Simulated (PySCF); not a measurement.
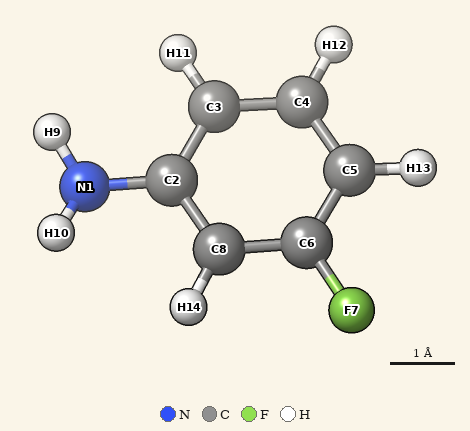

**Figure 1.** The structure as given in the input (ball-and-stick view, seen at a tilt; atoms are numbered from 1 in the order of the input). Bond lengths as drawn: C–C 1.38 to 1.40 Å, C–F 1.35 Å, C–H 1.08 Å, C–N 1.38 Å and H–N 1.01 Å.

# Geometry relaxation, with input and output: C6H6FN

C6H6FN (3-fluoroaniline), SMILES Nc1cccc(F)c1, computed with PBE0-D3(BJ)/def2-SVP geometry optimisation, gas phase (PySCF 2.14.0).

Input file:
```
{"job": {"xc": "PBE0", "basis": "def2-SVP", "d3": "d3bj", "grid": 1, "kind": "geom"}, "charge": 0, "multiplicity": 1}
N      2.289233    -0.148756     0.188819
C      0.923712    -0.051258     0.059345
C      0.303321     1.194482    -0.066557
C     -1.072096     1.294102    -0.125001
C     -1.870622     0.163794    -0.061915
C     -1.244506    -1.062486     0.061273
F     -1.999915    -2.183197     0.119364
C      0.126842    -1.194971     0.119799
H      2.835081     0.639746    -0.115690
H      2.701350    -1.050004     0.014788
H      0.913354     2.084339    -0.116890
H     -1.532255     2.265381    -0.226188
H     -2.945253     0.222045    -0.108972
H      0.570399    -2.174162     0.213492
```

The first line tells a small driver script what to run in PySCF; the rest is the geometry in Å.

Hardware: 1 CPU thread, shared host.

Launched with:
```bash
OMP_NUM_THREADS=1 python <driver script> task.json out
```

Log:
```
step   0  E = -386.14405478  max force = 0.015596
step   1  E = -386.14534709  max force = 0.002290
step   2  E = -386.14537005  max force = 0.000265
step   3  E = -386.14537350  max force = 0.000445
optimisation converged
```

Trajectory as extended XYZ (Å, eV, eV/Å), 4 frames, from step=0 to step=3:
```
14
Properties=species:S:1:pos:R:3:forces:R:3 step=0 energy=-10507.51493
N     2.2892   -0.1488    0.1888   -0.1817   0.0169   0.0726
C     0.9237   -0.0513    0.0593    0.4076  -0.0094   0.1524
C     0.3033    1.1945   -0.0666    0.0833   0.0988  -0.0389
C    -1.0721    1.2941   -0.1250    0.0475  -0.1477  -0.0134
C    -1.8706    0.1638   -0.0619   -0.1064  -0.0918   0.0173
C    -1.2445   -1.0625    0.0613   -0.5508  -0.8020   0.0023
F    -1.9999   -2.1832    0.1194    0.3958   0.5908  -0.0244
C     0.1268   -1.1950    0.1198   -0.0961   0.0048  -0.0280
H     2.8351    0.6398   -0.1157    0.1521   0.1005  -0.0802
H     2.7014   -1.0500    0.0148    0.1506  -0.1274  -0.0604
H     0.9133    2.0843   -0.1169    0.2638   0.3993  -0.0067
H    -1.5323    2.2654   -0.2262   -0.1997   0.4354  -0.0387
H    -2.9453    0.2220   -0.1090   -0.4943  -0.0195  -0.0138
H     0.5704   -2.1742    0.2135    0.1284  -0.4487   0.0599
14
Properties=species:S:1:pos:R:3:forces:R:3 step=1 energy=-10507.55010
N     2.3026   -0.1436    0.1727    0.0552  -0.0028   0.0078
C     0.9341   -0.0480    0.0691    0.0053   0.0001  -0.0444
C     0.3048    1.2033   -0.0643    0.0484   0.0447   0.0158
C    -1.0802    1.2908   -0.1236   -0.0473   0.0896  -0.0141
C    -1.8866    0.1560   -0.0563   -0.0486  -0.0271  -0.0070
C    -1.2510   -1.0730    0.0725    0.0878   0.1164   0.0064
F    -1.9856   -2.1805    0.1403   -0.0897  -0.1177   0.0020
C     0.1289   -1.1966    0.1337    0.0303  -0.0790   0.0214
H     2.8460    0.6427   -0.1574   -0.0283  -0.0159   0.0055
H     2.7225   -1.0425   -0.0221   -0.0260   0.0179   0.0020
H     0.9152    2.1092   -0.1139   -0.0177  -0.0175  -0.0032
H    -1.5476    2.2746   -0.2274    0.0181  -0.0410   0.0039
H    -2.9754    0.2057   -0.1040    0.0271   0.0005   0.0057
H     0.5673   -2.1923    0.2385   -0.0146   0.0319  -0.0019
14
Properties=species:S:1:pos:R:3:forces:R:3 step=2 energy=-10507.55072
N     2.3045   -0.1409    0.1648   -0.0012   0.0013   0.0020
C     0.9348   -0.0471    0.0634    0.0013  -0.0010   0.0044
C     0.3044    1.2040   -0.0727   -0.0024  -0.0012  -0.0047
C    -1.0819    1.2908   -0.1285   -0.0011  -0.0009   0.0012
C    -1.8863    0.1542   -0.0507    0.0034   0.0051  -0.0002
C    -1.2483   -1.0727    0.0858   -0.0130  -0.0122   0.0118
F    -1.9863   -2.1817    0.1673    0.0136   0.0123  -0.0088
C     0.1317   -1.1974    0.1420   -0.0009   0.0042  -0.0022
H     2.8429    0.6436   -0.1759   -0.0021  -0.0037  -0.0030
H     2.7210   -1.0405   -0.0317   -0.0016   0.0025  -0.0022
H     0.9135    2.1097   -0.1298   -0.0029  -0.0048  -0.0032
H    -1.5502    2.2723   -0.2357    0.0007  -0.0044  -0.0016
H    -2.9748    0.2021   -0.0935    0.0068  -0.0019   0.0035
H     0.5706   -2.1911    0.2520   -0.0007   0.0046   0.0032
14
Properties=species:S:1:pos:R:3:forces:R:3 step=3 energy=-10507.55082
N     2.3058   -0.1354    0.1552   -0.0094   0.0006   0.0016
C     0.9353   -0.0447    0.0600   -0.0016   0.0013   0.0049
C     0.3019    1.2043   -0.0818   -0.0103  -0.0097  -0.0033
C    -1.0849    1.2882   -0.1313    0.0095  -0.0173   0.0029
C    -1.8866    0.1505   -0.0421    0.0095   0.0050   0.0039
C    -1.2457   -1.0742    0.0998   -0.0094  -0.0213   0.0021
F    -1.9806   -2.1848    0.1897    0.0128   0.0229  -0.0026
C     0.1349   -1.1960    0.1507   -0.0053   0.0166  -0.0017
H     2.8399    0.6469   -0.1970    0.0036   0.0016  -0.0036
H     2.7214   -1.0356   -0.0406    0.0039  -0.0024  -0.0015
H     0.9089    2.1104   -0.1483    0.0018   0.0025  -0.0035
H    -1.5556    2.2679   -0.2431   -0.0044   0.0060  -0.0028
H    -2.9751    0.1959   -0.0799   -0.0041  -0.0013   0.0013
H     0.5760   -2.1878    0.2657    0.0036  -0.0044   0.0024
```

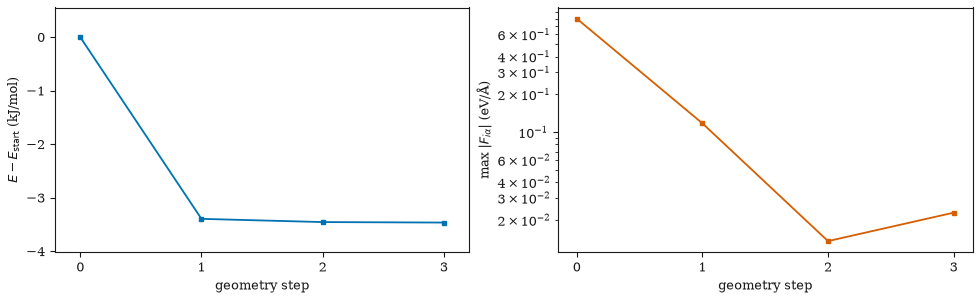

**Figure 2.** Progress of the relaxation, step by step (steps are counted from 0).

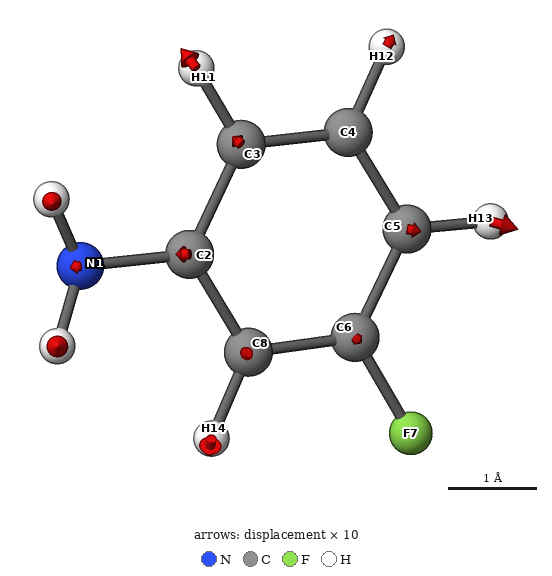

**Figure 3.** The starting structure with the displacements as red arrows, magnified 10 times (ball-and-stick view, seen at a tilt). The two geometries are laid on each other by the best rigid fit. Over 3 geometry steps the energy falls by 3.46 kJ/mol. Largest force component: 0.8 eV/Å at the start, 0.023 eV/Å at the end. The largest moves after the best rigid fit, 0.034 Å, are those of H13 and H14. Largest moves by element: H 0.034 Å, C 0.019 Å, N 0.014 Å, F 0.008 Å. Distances before and after: C6–F7 1.353 → 1.335 Å, C3–H11 1.080 → 1.093 Å, C2–C3 1.397 → 1.408 Å, C3–C4 1.380 → 1.390 Å. (Atoms are counted from 1 in the order of the input.)

Summary:

```json
{"quantity": "outcome", "value": "converged"}
{"quantity": "total energy", "value": "−386.145374 hartree"}
{"quantity": "dipole moment", "value": "2.89 D"}
{"quantity": "point group", "value": "C1"}
{"quantity": "wall time", "value": "27 s"}
{"quantity": "peak memory", "value": "0.61 GiB"}
```

Hardware used: one thread of Intel Xeon 6975P-C. The machine was shared with other jobs.
